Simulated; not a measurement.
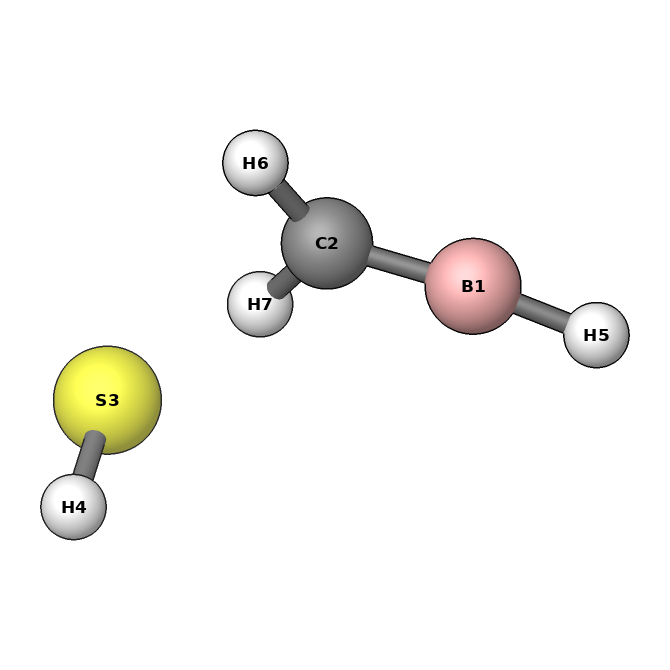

Numbered structure. State: charge −1, singlet. The geometry was computed by an optimisation with PBE-D4/def2-SVPD. No frequency run is at hand to confirm it as a minimum.

Estimate the angles C2–B1–H5, B1–C2–H6, B1–C2–H7, H6–C2–H7.

```csv
angle,degrees
C2–B1–H5,172.2
B1–C2–H6,134.5
B1–C2–H7,115.6
H6–C2–H7,109.9
```

The calculation behind this (7 atoms in its input) took 33 s (wall time) on 2 threads of Arm Neoverse V2. The host was shared, and the program was a development build.
